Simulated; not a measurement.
**TeWSe (2H monolayer (Janus)): the G0W0 gap against the k mesh**

Wanted: mesh convergence of the gap correction in TeWSe (2H monolayer (Janus)).

Program: an electronic-structure code. Level of theory: G0W0 on PBEsol, plane waves, PAW; PAW set soft_1. Results are calculated unless marked as measured.

### Step 1. The starting structure

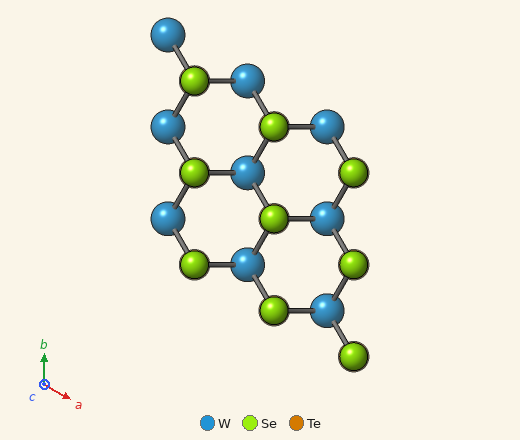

The starting structure, seen from above (tungsten blue, selenium green, tellurium orange). 3×3×1 cells are drawn.

The cell holds 3 atoms: 1 W, 1 Se and 1 Te. Its edges and angles: a = 3.381 Å, b = 3.381 Å, c = 30.200 Å, α = 90.0°, β = 90.0°, γ = 120.0°. Vacuum lies along c.

The structure was relaxed with PBEsol. The runs that relaxed it are not among those shown. Spin-orbit coupling is left out unless a step names it. The Coulomb interaction is cut off across the vacuum.

### Step 2. The 3×3×1 mesh

Now the one-shot GW correction: screening in the RPA, then the self-energy of the levels asked for. This step takes PAW set soft_1 files.

The input, input.yaml:

```yaml
crystal:
  lattice:
    - [3.3814410947, 0.0, 0.0]
    - [-1.6907205473, 2.9284138894, 0.0]
    - [0.0, 0.0, 30.2]
  atoms:
    - { symbol: W, position: [0.3333333333, 0.6666666667, 0.5041438532] }
    - { symbol: Se, position: [0.6666666667, 0.3333333333, 0.5577226774] }
    - { symbol: Te, position: [0.6666666667, 0.3333333333, 0.4422773226] }
  periodic: [true, true, false]
kpoints:
  mp_grid: { grid: [3, 3, 1] }
hamiltonian:
  xc: pbesol
  pseudopotentials: { kind: paw, paw: { folder: soft_1 }, xc_functional: pbe }
scf:
  occupations: { method: fixed }
gw:
  n_empty_bands: 269
  ecut_chi: 54.0
  qp_bands: [v2, c2]
  qp_kpoints: band_edges
  screening: { model: contour_deformation }
```

On the command line:

```console
> dft run input.yaml --threads 4 --pin off --max-ram 17510MiB --backend cpu --events-out ev --progress --plain --runs-dir out
```

Numbers of over 12 decimals in the logs are rounded to 6 here.

The log of the run:

```text
Engine: dft, aarch64-unknown-linux-gnu
Pseudopotentials: kind: paw
Pseudopotential: W, paw, valence charge 14, recommended cutoff 420 eV (normal), soft_1/W.paw
Pseudopotential: Se, paw, valence charge 16, recommended cutoff 420 eV (normal), soft_1/Se.paw
Pseudopotential: Te, paw, valence charge 16, recommended cutoff 420 eV (normal), soft_1/Te.paw
Functional definition: PBEsol
  exchange = pbesol_x
  correlation = pbesol_c
Crystal: 3 atoms, lattice volume = 299.048 Å³
Basis set: ecut = 420 eV, 5885 PW (Γ)
Bands: 28, of which v1, the nominal top of the filled ones, is band 23 counted from 1 (22 counted from 0)
Symmetry: 6 space group operations
Space group: P3m1 (ITA 156), of the structure as read, at distance tolerance 6.7e-5 Å
k-points: 3 of 9 (time reversal used)
Non-local potential: W, projectors of the file, l = 0: 3, l = 1: 2, l = 2: 2, l = 3: 1
Non-local potential: Se, projectors of the file, l = 0: 2, l = 1: 2, l = 2: 3, l = 3: 1
Non-local potential: Te, projectors of the file, l = 0: 2, l = 1: 2, l = 2: 2, l = 3: 1
PAW form: soft (Blöchl's): semilocal exchange-correlation on the pseudo side does not see the compensation charge
PAW frozen core: W, regenerated for the run's functional, and the local potential with it (the file was generated under x = pbe(κ = 0.804, μ = 0.219515), c = pbe(β = 0.066725))
PAW frozen core: Se, regenerated for the run's functional, and the local potential with it (the file was generated under x = pbe(κ = 0.804, μ = 0.219515), c = pbe(β = 0.066725))
PAW frozen core: Te, regenerated for the run's functional, and the local potential with it (the file was generated under x = pbe(κ = 0.804, μ = 0.219515), c = pbe(β = 0.066725))
PAW one-centre angular grid: W, 590 points (default); XC on 64 Gauss nodes
PAW one-centre angular grid: Se, 590 points (default); XC on 64 Gauss nodes
PAW one-centre angular grid: Te, 590 points (default); XC on 64 Gauss nodes
Initial density: superposition of atomic densities (neutral atoms: chi_scale 0, normalization atom)
Initial wavefunctions: pseudopotential atomic-orbital guess
Functional: x = pbesol(κ = 0.804, μ = 0.123457), c = pbesol(β = 0.046)
SCF iter   1: F=—  HF=-22584.795635 eV  |F-HF|=—  |Δ(HF+E_count)|=         —  Δρ=1.50e-2  dr2=3.09e0  ethr=3.10e-3  ⟨swp⟩=8.0  Hψ=415  notcnv=0  defer=9
preconditioner: auto → Resta (q_TF=auto, 1.997 Å⁻¹)  ε∞=2.1  [insulator: Δε(μ)=1.303 eV  Ē_g=8.536 eV  n_scr=18 (ndim 8)  ℏωp=9.1 eV  f_vac=0.748  ε∞_Penn≈2.1  vacuum switching on, ρ_ref=5.3e-3 e/Å³]
SCF iter   2: F=—  HF=-22584.875364 eV  |F-HF|=—  |Δ(HF+E_count)|=   7.97e-2  Δρ=1.68e-2  dr2=5.92e0  ethr=3.10e-3  ⟨swp⟩=6.0  Hψ=226  notcnv=0  defer=6
SCF iter   3: F=—  HF=-22584.332900 eV  |F-HF|=—  |Δ(HF+E_count)|=   5.42e-1  Δρ=7.08e-3  dr2=2.65e-1  ethr=3.10e-3  ⟨swp⟩=4.7  Hψ=159  notcnv=0  defer=9
SCF iter   4: F=—  HF=-22584.319759 eV  |F-HF|=—  |Δ(HF+E_count)|=   1.31e-2  Δρ=4.01e-3  dr2=2.14e-1  ethr=5.76e-4  ⟨swp⟩=4.3  Hψ=160  notcnv=0  defer=9
SCF iter   5: F=—  HF=-22584.295500 eV  |F-HF|=—  |Δ(HF+E_count)|=   2.43e-2  Δρ=1.44e-3  dr2=5.44e-3  ethr=4.64e-4  ⟨swp⟩=3.3  Hψ=136  notcnv=0  defer=9
SCF iter   6: F=—  HF=-22584.294769 eV  |F-HF|=—  |Δ(HF+E_count)|=   7.31e-4  Δρ=5.33e-4  dr2=1.70e-3  ethr=1.18e-5  ⟨swp⟩=5.0  Hψ=201  notcnv=0  defer=9
SCF iter   7: F=—  HF=-22584.294770 eV  |F-HF|=—  |Δ(HF+E_count)|=   1.08e-6  Δρ=1.53e-4  dr2=5.42e-5  ethr=3.69e-6  ⟨swp⟩=2.7  Hψ=119  notcnv=0  defer=9
SCF iter   8: F=—  HF=-22584.294812 eV  |F-HF|=—  |Δ(HF+E_count)|=   4.20e-5  Δρ=4.39e-5  dr2=8.07e-6  ethr=1.18e-7  ⟨swp⟩=3.3  Hψ=188  notcnv=0  defer=8
SCF iter   9: F=—  HF=-22584.294817 eV  |F-HF|=—  |Δ(HF+E_count)|=   5.63e-6  Δρ=8.53e-6  dr2=3.43e-7  ethr=1.75e-8  ⟨swp⟩=3.0  Hψ=130  notcnv=0  defer=8
SCF iter  10: F=-22584.294818 eV  HF=-22584.294818 eV  |F-HF|=2.93e-8  |Δ(HF+E_count)|=   1.31e-7  Δρ=3.62e-6  dr2=3.83e-8  ethr=2.17e-10  ⟨swp⟩=17.7  Hψ=558  notcnv=0
SCF 1 converged in 10 iterations: F = -22584.294818 eV  dr2 = 3.83e-8
[...]
NSCF: frozen V_eff on 3 k-points
G₀W₀ screening: q 1/3
[... further progress lines ...]
NSCF: frozen V_eff on 1 k-points
SCF converged after 10 iterations
Free energy (F): -22584.294818 eV
Harris-Foulkes:  -22584.294818 eV  (|F-HF|=2.93e-8)
Internal energy: -22584.294818 eV  (E = F + TS)
E sigma→0 (E₀):  -22584.294818 eV
Fermi energy:    -4.885052 eV
--- Per-component energies (eV) ---
  E_band       = -1532.126404
  E_kinetic    = 707.982495
  E_local      = -116436.668536  (includes V_loc(G=0)·N_el)
  E_nonlocal   = -305.767857
  E_hartree    = 57839.078085
  E_xc         = -472.539435
  E_vxc        = -424.143228  (∫ρ·V_xc dr)
  E_paw        = -15132.259092  (= ΣΔE_a)
  E_vpaw       = -751.643074  (= ΣTr[D̂ρ^β])
  E_aug_tail   = -0.000125  (compensation charges beyond the density's cutoff)
  E_ewald      = 51214.274528
  E_core_change = 1.605121  (= ΣΔE_core)
  E_smearing   = -0.000000  (= −TS)
  E_closure    = 0.000000  (closes the sum)
  Σ components = -22584.294818   (vs F -22584.294818, Δ=0.00e0)
--- Band table (eV) ---
  k-point 0: bands = [... 19 lower, -7.0769, -5.7116, -5.7116, -5.2218, -1.9446 (-1.9446°), -1.9446 (-1.9446°), -1.1489, -1.1489, ... 1 higher]
  k-point 1: bands = [... 19 lower, -7.3928, -6.8687, -6.0131, -5.7145, -3.1094, -2.6155, -1.7087, -0.7101, ... 1 higher]
  k-point 2: bands = [... 19 lower, -8.3766, -8.3116, -7.0343, -4.8851, -3.4064, -2.5145, -1.5019, -0.2128, ... 1 higher]
  ° read free of the cell's end (the report's vacuum.weakly_bound_levels)
--- G₀W₀: contour deformation, 7 samples at zero and on the imaginary axis and 1 off it, 9 q-points, 269 empty bands' worth ---
  eigenvalues of the whole cell's RPA ε∞ on this k-mesh (on a slab, of 1 + 4πα/V) = 1.1892, 5.4222, 5.4222; static W/v taken at q = 0 is 0.381610
  gw.qp_kpoints: band_edges: 3 of 3 stored k-points solved, in 1 pass; an edge of the gap read off the rows below is read off those points alone
    ik  band        ε_KS         Σx   Σc(E_QP)       V_xc       Z   E_QP_lin       E_QP  E_QP is
     0    22     -5.7116   -19.9803     1.5400   -18.6681  0.7017    -5.4859    -5.4837  root
     0    23     -5.2218   -17.4984     0.9731   -16.6452  0.7049    -5.1025    -5.1019  root
     0    24     -1.9446   -13.6566    -3.8342   -18.1093  0.7013    -1.3004    -1.3262  root
     0    25     -1.9446   -13.6566    -3.8342   -18.1093  0.7013    -1.3004    -1.3262  root
     1    22     -6.0131   -17.9746     1.5009   -16.5571  0.6920    -5.9301    -5.9298  root
     1    23     -5.7145   -18.4276     1.7340   -16.8097  0.7062    -5.5991    -5.5985  root
     1    24     -3.1094   -12.9555    -3.7936   -17.2763  0.7048    -2.5661    -2.5823  root
     1    25     -2.6155   -14.8478    -3.8839   -19.3774  0.6948    -1.9424    -1.9698  root
     2    22     -7.0343   -18.6304     2.3508   -16.2959  0.6875    -7.0180    -7.0179  root
     2    23     -4.8851   -18.1515     0.9799   -17.3350  0.7010    -4.7227    -4.7216  root
     2    24     -3.4064   -14.4977    -4.2545   -19.4385  0.6924    -2.6900    -2.7201  root
     2    25     -2.5145   -12.7992    -3.7753   -17.0893  0.7102    -1.9843    -1.9997  root
```

Elapsed: 28 s, on 4 threads of Arm Neoverse V1, shared host; peak memory 1.7 GiB; 1.7 min of CPU time.

The column dr2 measures how far the density is from self-consistency, as an energy; F and HF (Harris–Foulkes) agree once it is small.

This step gave:

```
bands summed                                 : 292
plane waves in the screening matrix          : 241
q-points in the mesh                         : 9
G0W0 gap on the mesh                         : 2.002 eV
k of the valence top                         : 0.3333, 0.3333, 0
k of the conduction bottom                   : 0.3333, 0.3333, 0
starting gap on the mesh                     : 1.479 eV
Z at the valence top                         : 0.7010
Z at the conduction bottom                   : 0.6924
least direct G0W0 gap on the computed points : 2.002 eV
```

The gap on the mesh goes from 1.48 eV to 2.00 eV, a correction of +0.52 eV. Between the two edge states, bare exchange in place of the xc potential would open the gap by 5.76 eV, and correlation takes back 5.23 eV.

### Step 3. The 6×6×1 mesh

Only the mesh changes. It samples the long-range screening, which converges on its own terms.

Changes to input.yaml since step 2:

```diff
@@ -11,3 +11,3 @@
 kpoints:
-  mp_grid: { grid: [3, 3, 1] }
+  mp_grid: { grid: [6, 6, 1] }
 hamiltonian:
```

The log of the run:

```text
[...]
Crystal: 3 atoms, lattice volume = 299.048 Å³
Basis set: ecut = 420 eV, 5885 PW (Γ)
Bands: 28, of which v1, the nominal top of the filled ones, is band 23 counted from 1 (22 counted from 0)
Symmetry: 6 space group operations
[...]
k-points: 7 of 36 (time reversal used)
[...]
SCF iter   1: F=—  HF=-22584.727456 eV  |F-HF|=—  |Δ(HF+E_count)|=         —  Δρ=1.50e-2  dr2=2.51e0  ethr=3.10e-3  ⟨swp⟩=7.9  Hψ=974  notcnv=0  defer=20
[...]
SCF iter  10: F=-22584.274535 eV  HF=-22584.274535 eV  |F-HF|=8.02e-9  |Δ(HF+E_count)|=   2.63e-7  Δρ=2.27e-6  dr2=2.75e-8  ethr=2.17e-10  ⟨swp⟩=18.7  Hψ=1347  notcnv=0
SCF 1 converged in 10 iterations: F = -22584.274535 eV  dr2 = 2.75e-8
[...]
NSCF: frozen V_eff on 7 k-points
G₀W₀ screening: q 1/7
[... further progress lines ...]
SCF converged after 10 iterations
Free energy (F): -22584.274535 eV
[...]
0    22     -5.7776   -19.7592     1.1637   -18.7278  0.7274    -5.6458    -5.6453  root
     0    23     -5.2554   -17.6571     0.9648   -16.6862  0.7254    -5.2615    -5.2615  root
     0    24     -1.9872   -13.7654    -3.6104   -18.1048  0.7210    -1.2330    -1.2582  root
     0    25     -1.9872   -13.7654    -3.6104   -18.1048  0.7210    -1.2330    -1.2582  root
     1    22     -6.1143   -19.3111     1.3729   -18.0274  0.7209    -6.0254    -6.0251  root
     1    23     -5.4014   -18.2473     1.1542   -17.1084  0.7231    -5.3861    -5.3861  root
     1    24     -2.8090   -12.3501    -3.4330   -16.4235  0.7341    -2.1518    -2.1686  root
     1    25     -2.3692   -13.2853    -3.6988   -17.7383  0.7359    -1.5907    -1.6150  root
[...]
6    22     -7.0499   -18.7288     2.2638   -16.3332  0.7058    -7.1823    -7.1817  root
     6    23     -4.9940   -17.8101     0.4829   -17.4140  0.7262    -4.9073    -4.9071  root
     6    24     -3.4973   -15.1852    -3.5166   -19.4602  0.7213    -2.7182    -2.7389  root
     6    25     -2.5598   -12.7463    -3.6694   -17.0973  0.7327    -1.8595    -1.8783  root
[key lines of the parts left out:]
Fermi energy:    -4.993992 eV
```

It took 1.9 min on 4 threads; peak memory 2.4 GiB; 7.3 min of CPU time.

Numbers from this step:

```
bands summed                                 : 292
plane waves in the screening matrix          : 241
q-points in the mesh                         : 36
G0W0 gap on the mesh                         : 2.075 eV
k of the valence top                         : 0.3333, 0.3333, 0
k of the conduction bottom                   : 0.1667, 0.1667, 0
starting gap on the mesh                     : 1.497 eV
Z at the valence top                         : 0.7262
Z at the conduction bottom                   : 0.7362
least direct G0W0 gap on the computed points : 2.168 eV
```

Against the run with 3×3×1 mesh, 269 empty bands, screening to 54 eV, PAW set soft_1 files, the gap moves by +0.07 eV. A band edge is found at another k point on this mesh.

### Step 4. The 9×9×1 mesh

Changes to input.yaml since step 3:

```diff
@@ -11,3 +11,3 @@
 kpoints:
-  mp_grid: { grid: [6, 6, 1] }
+  mp_grid: { grid: [9, 9, 1] }
 hamiltonian:
```

The log of the run:

```text
[...]
Crystal: 3 atoms, lattice volume = 299.048 Å³
Basis set: ecut = 420 eV, 5885 PW (Γ)
Bands: 28, of which v1, the nominal top of the filled ones, is band 23 counted from 1 (22 counted from 0)
Symmetry: 6 space group operations
[...]
k-points: 12 of 81 (time reversal used)
[...]
1    25     -2.0650   -12.5836    -3.6101   -16.9335  0.7343    -1.3001    -1.3251  root
[...]
11    22     -7.0512   -18.7385     2.2537   -16.3336  0.7079    -7.2032    -7.2025  root
    11    23     -4.9965   -17.7274     0.3958   -17.4146  0.7305    -4.9136    -4.9134  root
    11    24     -3.4984   -15.2797    -3.4142   -19.4603  0.7258    -2.7144    -2.7321  root
    11    25     -2.5612   -12.7433    -3.6496   -17.0975  0.7362    -1.8389    -1.8566  root
[key lines of the parts left out:]
SCF converged after 10 iterations
Free energy (F): -22584.276796 eV
Fermi energy:    -4.996454 eV
```

The job ended after 6.3 min (4 threads; peak memory 2.3 GiB; 25 min of CPU time).

This step gave:

```
bands summed                                 : 292
plane waves in the screening matrix          : 241
G0W0 gap on the mesh                         : 2.159 eV
k of the valence top                         : 0.3333, 0.3333, 0
k of the conduction bottom                   : 0.1111, 0.2222, 0
starting gap on the mesh                     : 1.498 eV
least direct G0W0 gap on the computed points : 2.181 eV
```

Against the run with 6×6×1 mesh, 269 empty bands, screening to 54 eV, PAW set soft_1 files, the gap moves by +0.08 eV. A band edge is found at another k point on this mesh.

### Step 5. The meshes together

Times are wall times on 4 threads of Arm Neoverse V1, shared host, good to a factor of about two.

```csv
mesh,points,irreducible,start (eV),G0W0 (eV),shift (eV),mean of 1 + 4πα/V (set by the cell height),time
3×3×1,9,3,1.479,2.002,+0.523,4.01,28 s
6×6×1,36,7,1.497,2.075,+0.578,3.52,1.9 min
9×9×1,81,12,1.498,2.159,+0.661,3.41,6.3 min
```

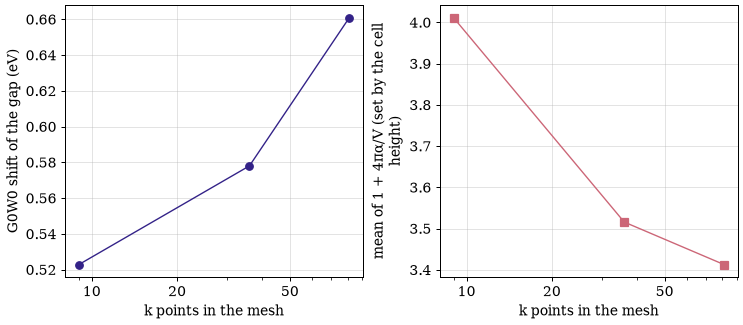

Shift and screening against the mesh.

### Step 6. Results

```json
{
  "3×3×1": "2.002 eV (shift +0.523)",
  "6×6×1": "2.075 eV (shift +0.578)",
  "9×9×1": "2.159 eV (shift +0.661)",
  "settings": "PBEsol start, 269 empty bands, 54 eV"
}
```

The shift is +0.52 eV on 3×3×1 and +0.66 eV on 9×9×1. On 9×9×1 the edges lie at (0.333, 0.333, 0.000) and (0.111, 0.222, 0.000), on 6×6×1 at (0.333, 0.333, 0.000) and (0.167, 0.167, 0.000), so these two shifts belong to different pairs of states. The mean of 1 + 4πα/V (set by the cell height) ranges from 3.41 to 4.01 and ends at 3.41; the coarsest mesh overstates it. On 9×9×1 the states that bound the G0W0 gap lie 1.577 eV apart in the start, so part of the shift is a change of edge. From 9 to 81 points the time grows 14-fold. Bands and cutoff are modest here, so the values stand off the basis limit. The mesh in the plane is coarse for a sheet; gap and any exciton binding can still move on denser ones. The many-body steps are scalar-relativistic: spin-orbit coupling is not in them.

[Paths, hosts, dates, memory and timing lines, banners, echoed tables and standing remarks are left out of the program output.]

[Logs are printed without paths, hosts, clocks, repeated set-up lines and the standing remarks that a program may print on its own settings, such as how far it seeks lower states.]

[Runs of the session that timed out or met a known fault of the program may be left out.]

[Cells called generated may have been cut or substituted from an entry of the Crystallography Open Database or the Materials Project.]

[Hosts, paths, dates, database ids (printed as entryN), source tags and the programs' standing remarks are cut or masked in the printed files.]
